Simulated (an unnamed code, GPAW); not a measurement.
# A 9-layer slab of Fe(100): work function by functional and basis

Aim: the work function of both faces of a 9-layer slab of Fe(100), and its spread over functionals and bases.

Calculated with GPAW 26.7.0 and the unnamed code; unnamed-code plane waves; slab in vacuum with a dipole correction, relaxation, in the first sound run; inputs show where later runs differ.

### 1. Set-up

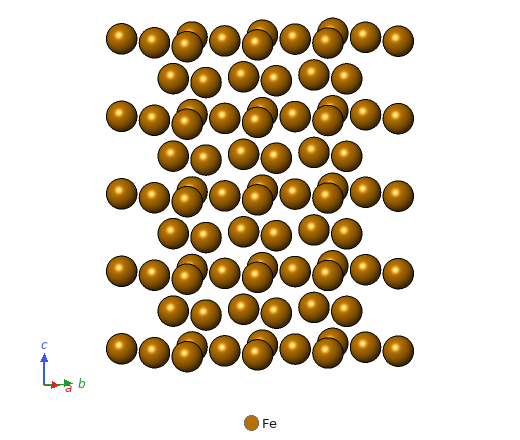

Start, viewed from the side, with the c axis up; iron orange. 2×3×1 cells are drawn. Some periodic images of atoms are drawn too.

The cell holds 9 atoms: 9 Fe. Cell: a = 2.870 Å, b = 2.870 Å, c = 25.480 Å, α = 90.0°, β = 90.0°, γ = 90.0°. Vacuum lies along c.

### 2. Relaxation

Forces are removed first; all later runs use this geometry. The lowest 4 atoms are held at bulk positions and keep their forces.

File input.yaml:

```yaml
crystal:
  lattice:
    - [2.87, 0.0, 0.0]
    - [0.0, 2.87, 0.0]
    - [0.0, 0.0, 25.48]
  atoms:
    - { symbol: Fe, position: [0.0, 0.0, 0.2747252747], spin: 2.5 }
    - { symbol: Fe, position: [0.5, 0.5, 0.331043956], spin: 2.5 }
    - { symbol: Fe, position: [0.0, 0.0, 0.3873626374], spin: 2.5 }
    - { symbol: Fe, position: [0.5, 0.5, 0.4436813187], spin: 2.5 }
    - { symbol: Fe, position: [0.0, 0.0, 0.5], spin: 2.5 }
    - { symbol: Fe, position: [0.5, 0.5, 0.5563186813], spin: 2.5 }
    - { symbol: Fe, position: [0.0, 0.0, 0.6126373626], spin: 2.5 }
    - { symbol: Fe, position: [0.5, 0.5, 0.668956044], spin: 2.5 }
    - { symbol: Fe, position: [0.0, 0.0, 0.7252747253], spin: 2.5 }
magnetization:
  spin_polarized: true
kpoints:
  mp_grid: { grid: [11, 11, 1] }
hamiltonian:
  xc: pbe
scf:
  occupations: { method: fermi_dirac, width: 0.1 }
efield:
  axis: 3
  dipole_correction: true
  ramp_width: 0.05
relax:
  f_tol: 0.02
  max_steps: 60
  constraints: [{ sites: [0, 1, 2, 3] }]
output:
  write_potential: true
  write_density: true
  volumetric_format: npy
```

Command:

```console
> dft run input.yaml --threads 4 --pin off --max-ram 8192MiB --backend cpu --events-out ev --progress --plain --runs-dir out
```

Numbers of over 12 decimals in the logs are rounded to 6 here.

Output:

```text
Engine: dft, x86_64-unknown-linux-gnu
Pseudopotentials: kind: paw
Pseudopotential: Fe, paw, valence charge 16, recommended cutoff 420 eV (normal), Fe.paw
Functional definition: PBE
  parameter kappa = 0.804
  parameter beta = 0.066725
  exchange = pbe_x(kappa = kappa, mu = beta*pi^2/3)
  correlation = pbe_c(beta = beta)
Crystal: 9 atoms, lattice volume = 209.876 Å³
Basis set: ecut = 420 eV, 4105 PW (Γ), exchange–correlation on 40×40×360 points (8 copies of the dense FFT grid, shifted against one another)
Bands: 100, of which v1, the nominal top of the filled ones, is band 72 counted from 1 (71 counted from 0)
Symmetry: 8 space group operations
k-points: 21 of 121
Non-local potential: Fe, projectors of the file, l = 0: 3, l = 1: 2, l = 2: 3, l = 3: 1
PAW form: soft (Blöchl's): semilocal exchange-correlation on the pseudo side does not see the compensation charge
PAW one-centre angular grid: Fe, 590 points (default); XC on 64 Gauss nodes
Initial density: superposition of atomic densities (neutral atoms: chi_scale 0, normalization atom)
Starting moments: Σ|m| = 22.5 μB on 9 of 9 sites
Initial wavefunctions: pseudopotential atomic-orbital guess
Functional: x = pbe(κ = 0.804, μ = 0.219515), c = pbe(β = 0.066725)
SCF iter   1: F=—  HF=-40320.825595 eV  |F-HF|=—  |Δ(HF+E_count)|=         —  Δρ=5.65e-2 (↑2.35e-2 ↓5.65e-2)  dr2=2.95e1  dr2_m=1.47e0  M=21.820 μB ∫|m|=22.092 μB  β_m=1.00  ethr=3.10e-3  p=0.000 e·Å  D=9.63e-15 V/Å  ΔV_dip=-0.00 eV  dr2_dipole=2.31e-7  V_vac-E_F(+/−)=7.65/7.65 eV  ⟨swp⟩=8.4  Hψ=18938  notcnv=0  defer=124
Mixer restart at iter 1: flushing history
efield: sawtooth ramp at fractional position 0.9750 (placed from the atoms, in the widest stretch of the axis that holds none; the zero of the levels goes with the place), width 0.0500; the density the first Hamiltonian is built on has a dipole p = 0.000 e·Å; the dipole correction subtracts the counter field D = 9.63e-15 V/Å, which shifts the + side's vacuum level by -0.00 eV against the − side's; the planar-averaged density in the ramp window peaks in size at 1.9e-5 e/Å³
preconditioner: auto → LDOS  [metal: Δε(μ)=0.004 eV  Ē_g=6.668 eV  σ=0.100 eV  W_gap=0.01  n_scr=64 (ndim 8)  ℏωp=21.7 eV  f_vac=0.433  D(μ)=10.99/eV (n_scr^D=92)]
spin=Collinear: LDOS preconditioning applied to the charge; magnetization (m = ρ↑ − ρ↓) channel mixes plain (no charge-response kernel on spin).
SCF iter   2: F=—  HF=-40317.259031 eV  |F-HF|=—  |Δ(HF+E_count)|=    3.57e0  Δρ=1.53e-2 (↑1.53e-2 ↓1.36e-2)  dr2=4.74e0  dr2_m=2.19e-1  M=22.058 μB ∫|m|=22.827 μB  β_m=0.34  ethr=3.10e-3  p=-0.000 e·Å  D=-4.18e-6 V/Å  ΔV_dip=0.00 eV  dr2_dipole=4.87e-8  V_vac-E_F(+/−)=5.81/5.81 eV  ⟨swp⟩=3.0  Hψ=7890  notcnv=0  defer=308
density mixer auto → msr1: a metal under ldos (density of states about μ 2.84 of a free-electron gas's, 64 screened modes)
SCF iter   3: F=—  HF=-40319.606477 eV  |F-HF|=—  |Δ(HF+E_count)|=    2.35e0  Δρ=7.73e-3 (↑7.73e-3 ↓5.17e-3)  dr2=4.87e-1  dr2_m=3.77e-2  M=22.005 μB ∫|m|=22.950 μB  β_m=0.44  ethr=3.10e-3  p=-0.000 e·Å  D=-1.33e-6 V/Å  ΔV_dip=0.00 eV  dr2_dipole=1.33e-8  V_vac-E_F(+/−)=4.67/4.67 eV  ⟨swp⟩=2.3  Hψ=5417  notcnv=0  defer=306
SCF iter   4: F=—  HF=-40321.312702 eV  |F-HF|=—  |Δ(HF+E_count)|=    1.71e0  Δρ=4.42e-3 (↑4.42e-3 ↓3.37e-3)  dr2=4.32e-2  dr2_m=1.96e-2  M=22.063 μB ∫|m|=23.122 μB  β_m=0.63  ethr=3.38e-4  p=-0.000 e·Å  D=-4.57e-6 V/Å  ΔV_dip=0.00 eV  dr2_dipole=4.45e-9  V_vac-E_F(+/−)=4.01/4.01 eV  ⟨swp⟩=2.7  Hψ=7076  notcnv=0  defer=309
SCF iter   5: F=—  HF=-40321.801790 eV  |F-HF|=—  |Δ(HF+E_count)|=         —  Δρ=7.13e-3 (↑7.13e-3 ↓3.90e-3)  dr2=8.67e-2  dr2_m=5.15e-2  M=22.461 μB ∫|m|=23.524 μB  β_m=0.63  ethr=3.00e-5  p=-0.000 e·Å  D=-5.52e-6 V/Å  ΔV_dip=0.00 eV  dr2_dipole=3.30e-8  V_vac-E_F(+/−)=3.95/3.95 eV  ⟨swp⟩=2.5  Hψ=8480  notcnv=0  defer=303
SCF iter   6: F=—  HF=-40321.816032 eV  |F-HF|=—  |Δ(HF+E_count)|=   1.42e-2  Δρ=2.05e-3 (↑2.05e-3 ↓1.51e-3)  dr2=1.73e-2  dr2_m=1.61e-3  M=22.400 μB ∫|m|=23.488 μB  β_m=0.61  ethr=3.00e-5  p=-0.000 e·Å  D=-1.47e-6 V/Å  ΔV_dip=0.00 eV  dr2_dipole=2.73e-8  V_vac-E_F(+/−)=3.83/3.83 eV  ⟨swp⟩=2.3  Hψ=7859  notcnv=0  defer=303
SCF iter   7: F=—  HF=-40321.817861 eV  |F-HF|=—  |Δ(HF+E_count)|=   1.83e-3  Δρ=2.03e-3 (↑2.03e-3 ↓7.34e-4)  dr2=5.76e-3  dr2_m=3.04e-3  M=22.419 μB ∫|m|=23.508 μB  β_m=0.55  ethr=1.20e-5  p=-0.000 e·Å  D=-1.68e-6 V/Å  ΔV_dip=0.00 eV  dr2_dipole=7.58e-9  V_vac-E_F(+/−)=3.85/3.85 eV  ⟨swp⟩=3.0  Hψ=8539  notcnv=0  defer=304
SCF iter   8: F=—  HF=-40321.816523 eV  |F-HF|=—  |Δ(HF+E_count)|=   1.34e-3  Δρ=1.06e-3 (↑1.06e-3 ↓5.42e-4)  dr2=1.31e-3  dr2_m=1.07e-3  M=22.424 μB ∫|m|=23.515 μB  β_m=0.73  ethr=4.00e-6  p=-0.000 e·Å  D=-1.19e-6 V/Å  ΔV_dip=0.00 eV  dr2_dipole=7.49e-10  V_vac-E_F(+/−)=3.85/3.85 eV  ⟨swp⟩=2.0  Hψ=5536  notcnv=0  defer=304
SCF iter   9: F=—  HF=-40321.816236 eV  |F-HF|=—  |Δ(HF+E_count)|=   2.88e-4  Δρ=2.84e-4 (↑2.84e-4 ↓1.82e-4)  dr2=8.67e-5  dr2_m=8.97e-5  M=22.428 μB ∫|m|=23.521 μB  β_m=0.82  ethr=9.12e-7  p=0.000 e·Å  D=1.07e-7 V/Å  ΔV_dip=-0.00 eV  dr2_dipole=1.86e-9  V_vac-E_F(+/−)=3.86/3.86 eV  ⟨swp⟩=2.0  Hψ=5853  notcnv=0  defer=304
SCF iter  10: F=—  HF=-40321.816217 eV  |F-HF|=—  |Δ(HF+E_count)|=   1.90e-5  Δρ=8.26e-5 (↑8.26e-5 ↓4.93e-5)  dr2=3.20e-5  dr2_m=1.65e-6  M=22.430 μB ∫|m|=23.524 μB  β_m=0.72  ethr=6.02e-8  p=0.000 e·Å  D=1.47e-7 V/Å  ΔV_dip=-0.00 eV  dr2_dipole=3.40e-9  V_vac-E_F(+/−)=3.86/3.86 eV  ⟨swp⟩=2.7  Hψ=7587  notcnv=0  defer=304
SCF iter  11: F=—  HF=-40321.816214 eV  |F-HF|=—  |Δ(HF+E_count)|=   2.37e-6  Δρ=6.32e-5 (↑6.32e-5 ↓2.71e-5)  dr2=1.16e-5  dr2_m=1.57e-6  M=22.433 μB ∫|m|=23.527 μB  β_m=0.59  ethr=2.22e-8  p=0.000 e·Å  D=1.03e-7 V/Å  ΔV_dip=-0.00 eV  dr2_dipole=2.27e-9  V_vac-E_F(+/−)=3.86/3.86 eV  ⟨swp⟩=3.0  Hψ=8163  notcnv=0  defer=304
SCF iter  12: F=-40321.816207 eV  HF=-40321.816211 eV  |F-HF|=4.40e-6  |Δ(HF+E_count)|=   3.02e-6  Δρ=1.92e-5 (↑1.09e-5 ↓1.92e-5)  dr2=4.67e-6  dr2_m=1.01e-7  M=22.431 μB ∫|m|=23.525 μB  ethr=6.94e-9  p=0.000 e·Å  D=1.51e-7 V/Å  ΔV_dip=-0.00 eV  dr2_dipole=7.88e-10  V_vac-E_F(+/−)=3.86/3.86 eV  ⟨swp⟩=9.6  Hψ=31228  notcnv=0
SCF 1 converged in 12 iterations: F = -40321.816207 eV  dr2 = 4.67e-6
  greatest PAW one-centre occupation: 1.003 electrons in one spin orbital (limit 2), on the Fe atom at site 8 (counted from 0), in its partial waves of l = 1
[...]
SCF iter   9: F=—  HF=-40321.855317 eV  |F-HF|=—  |Δ(HF+E_count)|=   1.52e-6  Δρ=3.42e-5 (↑2.17e-5 ↓3.42e-5)  dr2=2.44e-5  dr2_m=2.53e-7  M=22.110 μB ∫|m|=23.152 μB  β_m=0.54  ethr=1.15e-9  p=-0.001 e·Å  D=-7.11e-4 V/Å  ΔV_dip=0.02 eV  dr2_dipole=1.61e-5  V_vac-E_F(+/−)=3.88/3.87 eV  ⟨swp⟩=3.2  Hψ=8413  notcnv=0  defer=295
SCF iter  10: F=-40321.855316 eV  HF=-40321.855317 eV  |F-HF|=7.66e-7  |Δ(HF+E_count)|=   2.91e-7  Δρ=8.74e-6 (↑8.74e-6 ↓4.50e-6)  dr2=5.84e-7  dr2_m=3.00e-8  M=22.110 μB ∫|m|=23.153 μB  ethr=1.15e-9  p=-0.001 e·Å  D=-7.28e-4 V/Å  ΔV_dip=0.02 eV  dr2_dipole=2.39e-7  V_vac-E_F(+/−)=3.88/3.87 eV  ⟨swp⟩=9.0  Hψ=29883  notcnv=0
SCF 3 converged in 10 iterations: F = -40321.855316 eV  dr2 = 5.84e-7
relax step   3: F+E_penalty+E_count = -40321.85531591 eV  Δ(F+E_penalty+E_count) = -9.919e-3 eV  max|allowed force component| = 1.912e-2 eV/Å  Δτ_max = 0.1075 Å  (10 SCF iters, dr2 threshold 3.74e-6 eV, accepted)
iter 1 solved again at ethr=9.50e-11 eV; its pass at ethr=3.10e-3 eV (dr2=1.37e-7 eV) is discarded
SCF iter   1: F=—  HF=-40321.855317 eV  |F-HF|=—  |Δ(HF+E_count)|=         —  Δρ=7.88e-6 (↑7.88e-6 ↓4.41e-6)  dr2=1.37e-7  dr2_m=5.46e-8  M=22.110 μB ∫|m|=23.153 μB  β_m=1.00  ethr=9.50e-11  p=-0.001 e·Å  D=-7.28e-4 V/Å  ΔV_dip=0.02 eV  dr2_dipole=3.64e-8  V_vac-E_F(+/−)=3.88/3.87 eV  ⟨swp⟩=1.2  Hψ=10117  notcnv=0  defer=291
efield: sawtooth ramp at fractional position 0.9750 (handed on by an earlier solve), width 0.0500; the density the first Hamiltonian is built on has a dipole p = -0.001 e·Å; the dipole correction subtracts the counter field D = -7.28e-4 V/Å, which shifts the + side's vacuum level by +0.02 eV against the − side's; the planar-averaged density in the ramp window peaks in size at 1.6e-5 e/Å³
preconditioner: auto → LDOS  [metal: Δε(μ)=0.007 eV  Ē_g=6.339 eV  σ=0.100 eV  W_gap=0.02  n_scr=14 (ndim 8)  ℏωp=21.7 eV  f_vac=0.450  D(μ)=10.01/eV (n_scr^D=82)]
spin=Collinear: LDOS preconditioning applied to the charge; magnetization (m = ρ↑ − ρ↓) channel mixes plain (no charge-response kernel on spin).
SCF iter   2: F=—  HF=-40321.855317 eV  |F-HF|=—  |Δ(HF+E_count)|=   1.52e-8  Δρ=1.80e-6 (↑1.44e-6 ↓1.80e-6)  dr2=1.62e-8  dr2_m=1.55e-9  M=22.110 μB ∫|m|=23.153 μB  β_m=0.33  ethr=9.49e-11  p=-0.001 e·Å  D=-7.34e-4 V/Å  ΔV_dip=0.02 eV  dr2_dipole=7.69e-11  V_vac-E_F(+/−)=3.88/3.87 eV  ⟨swp⟩=2.0  Hψ=5640  notcnv=0  defer=291
density mixer auto → msr1: a metal under ldos (density of states about μ 2.69 of a free-electron gas's, 64 screened modes)
SCF iter   3: F=—  HF=-40321.855317 eV  |F-HF|=—  |Δ(HF+E_count)|=   7.33e-9  Δρ=3.13e-6 (↑1.41e-6 ↓3.13e-6)  dr2=1.12e-7  dr2_m=5.10e-9  M=22.110 μB ∫|m|=23.153 μB  β_m=0.67  ethr=1.13e-11  p=-0.001 e·Å  D=-7.39e-4 V/Å  ΔV_dip=0.02 eV  dr2_dipole=6.21e-8  V_vac-E_F(+/−)=3.88/3.87 eV  ⟨swp⟩=1.8  Hψ=4869  notcnv=0  defer=291
SCF iter   4: F=-40321.855317 eV  HF=-40321.855317 eV  |F-HF|=1.14e-8  |Δ(HF+E_count)|=   1.03e-8  Δρ=1.20e-6 (↑1.20e-6 ↓9.33e-7)  dr2=8.00e-9  dr2_m=6.00e-10  M=22.110 μB ∫|m|=23.152 μB  ethr=1.13e-11  p=-0.001 e·Å  D=-7.51e-4 V/Å  ΔV_dip=0.02 eV  dr2_dipole=3.72e-9  V_vac-E_F(+/−)=3.89/3.87 eV  ⟨swp⟩=7.0  Hψ=25341  notcnv=0
SCF 4 converged in 4 iterations: F = -40321.855317 eV  dr2 = 8.00e-9
relax step   4: F+E_penalty+E_count = -40321.85531667 eV  Δ(F+E_penalty+E_count) = -7.607e-7 eV  max|allowed force component| = 1.908e-2 eV/Å  Δτ_max = 0.0000 Å  (4 SCF iters, accepted)
NSCF: frozen V_eff on 21 k-points
the band table was solved once a step of the walk had ended and its energy, with any forces and stress, was formed, with the checks that follow a solve (21607 applications of the Hamiltonian). They found nothing against the state; the energy, forces and stress were not computed again (output.eigenvalues in the input reference)
WARN: The output density's exchange-correlation potential varies sharply where the density is thin. Do not read a vacuum level from v_tot or v_xc, or from such a field of the output density. On a cell that repeats whose density bears no net charge and no dipole along the vacuum's axis use v_es (v_loc + v_h of the components); under efield.dipole_correction with no amplitude use v_es + v_field, which holds any externa [...]
SCF converged after 4 iterations
Magnetization: 22.1099 μB (83.0549 up, 60.9451 down)
Absolute magnetization: 23.1533 μB (∫|ρ↑−ρ↓|, with the PAW one-centre terms)
Spin contamination: 0.3895 ħ² per cell (⟨S²⟩ above its minimum at these occupations)
Per-site moments (μB) at R_I (Å): [(2.976050, 1.025266), (2.408940, 1.025266), (2.429876, 1.025266), (2.254041, 1.014080), (2.245024, 1.014080), (2.212645, 1.015562), (2.393372, 1.015562), (2.318158, 1.004869), (2.921848, 1.004869)]
Free energy (F): -40321.855317 eV
Harris-Foulkes:  -40321.855317 eV  (|F-HF|=1.14e-8)
Internal energy: -40321.527316 eV  (E = F + TS)
E sigma→0 (E₀):  -40321.691316 eV
Entropy (-TS):   -0.328001 eV (-36.445 meV/atom)
Fermi energy:    7.201464 eV
Dipole field:    D = -0.000831 V/Å  (p = -0.000964 e·Å, saw-weighted, corrected)
Work function:   Φ+ = 3.8861 eV   Φ− = 3.8650 eV
Levels:          The Fermi level and band energies are counted from a zero that moves with the ramp; work functions are not
--- Per-component energies (eV) ---
  E_band       = -3537.942257
  E_kinetic    = 3139.471855
  E_local      = -264846.141240  (includes V_loc(G=0)·N_el)
  E_nonlocal   = 1983.393060
  E_hartree    = 130123.209108
  E_xc         = -1052.936603
  E_vxc        = -1355.217111  (∫ρ·V_xc dr)
  E_paw        = -12306.696563  (= ΣΔE_a)
  E_vpaw       = -2705.873900  (= ΣTr[D̂ρ^β])
  E_aug_tail   = 0.007006  (compensation charges beyond the density's cutoff)
  E_efield     = 0.000000  (sawtooth field / dipole correction)
  E_vefield    = -0.008110  (∫n·V_field dr)
  E_ewald      = 102638.166060
  E_smearing   = -0.328001  (= −TS)
  E_closure    = 0.000000  (closes the sum)
  Σ components = -40321.855317   (vs F -40321.855317, Δ=0.00e0)
--- Forces (eV/Å), atoms counted from 1 ---
  atom   1  Fe     0.00000000     0.00000000     0.43600762
  atom   2  Fe     0.00000000     0.00000000    -0.31478264
  atom   3  Fe    -0.00000000     0.00000000     0.10671925
  atom   4  Fe     0.00000000     0.00000000    -0.24616969
  atom   5  Fe    -0.00000000     0.00000000    -0.01391335
  atom   6  Fe     0.00000000     0.00000000     0.01907913
  atom   7  Fe     0.00000000     0.00000000    -0.00203609
  atom   8  Fe    -0.00000000     0.00000000    -0.00262317
  atom   9  Fe     0.00000000     0.00000000     0.01773910
  max |Σ_I F_I| component: 2.02e-5 eV/Å
--- Band table (eV; the first three rows and the last of 42) ---
  k-point 0 ↑: bands = [... 68 lower, 5.5679, 5.5679, 5.7029, 5.8317, 6.0527, 6.0819, 6.0819, 6.1175, ... 24 higher]
  k-point 1 ↑: bands = [... 68 lower, 5.5788, 5.6125, 5.7569, 5.9397, 6.0140, 6.0339, 6.0361, 6.1078, ... 24 higher]
  k-point 2 ↑: bands = [... 68 lower, 5.6997, 5.7583, 5.8751, 5.8925, 5.9112, 6.0290, 6.0681, 6.1807, ... 24 higher]
  k-point 20 ↓: bands = [... 68 lower, 8.8649, 8.8989, 8.9733, 9.0418, 9.1054, 9.1262, 9.1269, 9.1475, ... 24 higher]
--- Relaxed structure (4 steps of the walk, 4 accepted, 0 SCFs on fresh bases) ---
  F+E_penalty+E_count = -40321.85531667 eV   max|allowed force component| = 1.908e-2 eV/Å
  atoms:
    - { symbol: Fe, position: [0.0, 0.0, 0.2747252747] }
    - { symbol: Fe, position: [0.5, 0.5, 0.331043956] }
    - { symbol: Fe, position: [0.0, 0.0, 0.387363] }
    - { symbol: Fe, position: [0.5, 0.5, 0.4436813187] }
    - { symbol: Fe, position: [0, 0.0, 0.498136] }
    - { symbol: Fe, position: [0.5, 0.5, 0.552882] }
    - { symbol: Fe, position: [0.0, 0.0, 0.607586] }
    - { symbol: Fe, position: [0.5, 0.5, 0.663882] }
    - { symbol: Fe, position: [0.0, 0.0, 0.716768] }
```

It took 53 s on 4 threads of Intel Xeon 6975P-C (Granite Rapids), shared host; peak memory 1.2 GiB.

Relaxation path:

| step | energy less that of the first step (eV) | largest force component (eV/Å) |
| --- | --- | --- |
| 1 | 0.0000 | 0.4324 |
| 2 | -0.0292 | 0.2445 |
| 3 | -0.0391 | 0.0191 |
| 4 | -0.0391 | 0.0191 |

Forces are held to the 8 operations that the run works with; a distortion that breaks them can't arise in this run.

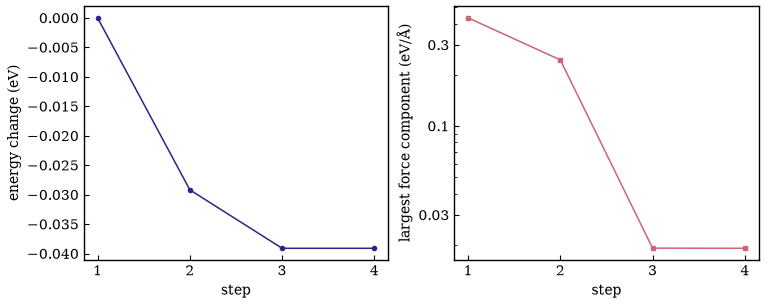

Energy and largest force along the relaxation.

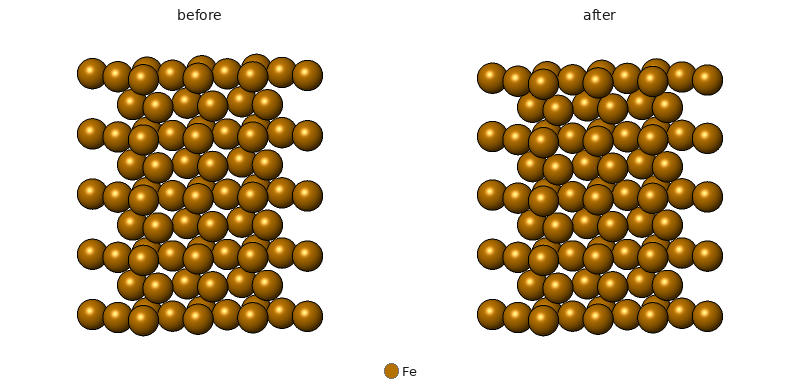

Before and after, at one scale.

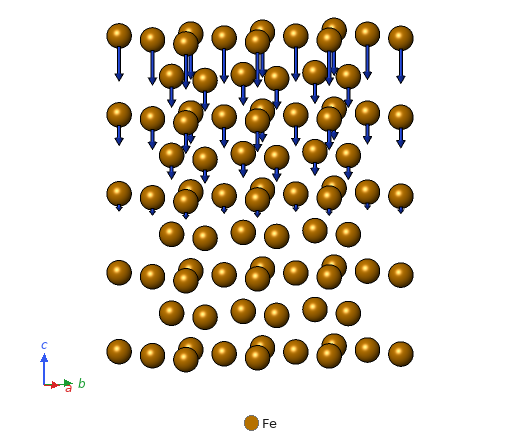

Displacements in the relaxation, exaggerated; the longest in the cell stands for 0.22 Å. 2×3×1 cells are drawn. Some periodic images of atoms are drawn too.

The atoms that moved most (Å):

| atom | dx | dy | dz | length |
| --- | --- | --- | --- | --- |
| Fe9 | 0.000 | 0.000 | -0.217 | 0.217 |
| Fe8 | 0.000 | 0.000 | -0.129 | 0.129 |
| Fe7 | 0.000 | 0.000 | -0.129 | 0.129 |
| Fe6 | 0.000 | 0.000 | -0.088 | 0.088 |
| Fe5 | 0.000 | 0.000 | -0.047 | 0.047 |

This step gave:

| Property | Result |
| --- | --- |
| free energy | -40321.8553 eV |
| smearing term TS | 0.3280 eV |
| magnetization | 22.11 μB |
| absolute magnetization | 23.15 μB |
| symmetry operations | 8 |
| upper work function | 3.886 eV |
| lower work function | 3.865 eV |
| dipole along the normal | -9.64e-4 e·Å |
| dipole field | -8.31e-4 V/Å |
| vacuum level above | 11.09 eV |
| vacuum level below | 11.07 eV |

The electrostatic potential energy of an electron (with the applied field's), less the Fermi level, planar mean oscillates, so the rows of the table below give means over windows of 1.42 Å about each position, cut where the curve ends. Its maxima inside the range that stand out by 2 % of the span (Å: eV): 7.8: -7.00, 9.2: -6.84, 10.6: -6.74, 12.0: -7.57, 13.4: -7.49, 14.7: -7.55, 16.1: -6.91, 17.6: -8.47. Its minima: 7.1: -11.9, 8.5: -11.9, 9.9: -11.9, 11.3: -11.9, 12.7: -11.9, 14.2: -11.9, 15.4: -11.9, 17.0: -12.0, 18.3: -12.1.

Electrostatic potential energy of an electron (with the applied field's), less the Fermi level, planar mean against z; means over each step:

| z (Å) | electrostatic potential energy of an electron (with the applied field's), less the Fermi level, planar mean (eV) |
| --- | --- |
| 0.71 | 3.87 |
| 2.13 | 3.87 |
| 3.55 | 3.85 |
| 4.97 | 3.47 |
| 6.39 | -4.78 |
| 7.81 | -9.57 |
| 9.23 | -9.47 |
| 10.65 | -9.42 |
| 12.07 | -9.89 |
| 13.49 | -9.82 |
| 14.91 | -9.85 |
| 16.33 | -9.54 |
| 17.75 | -10.4 |
| 19.17 | -1.71 |
| 20.59 | 3.69 |
| 22.01 | 3.88 |
| 23.43 | 3.88 |
| 24.85 | 3.88 |

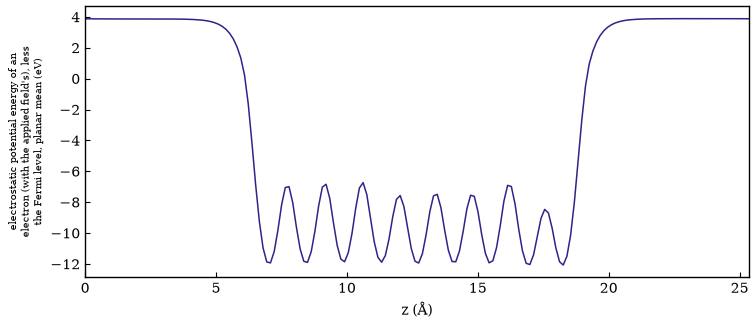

Electrostatic potential energy of an electron (with the applied field's), less the Fermi level, planar mean against z.

(Continued in part 2 of 4.)

[Logs are printed without paths, hosts, clocks, repeated set-up lines and the standing remarks that a program may print on its own settings, such as how far it seeks lower states.]

[Hosts, paths, dates, database ids (printed as entryN), source tags and the programs' standing remarks are cut or masked in the printed files.]
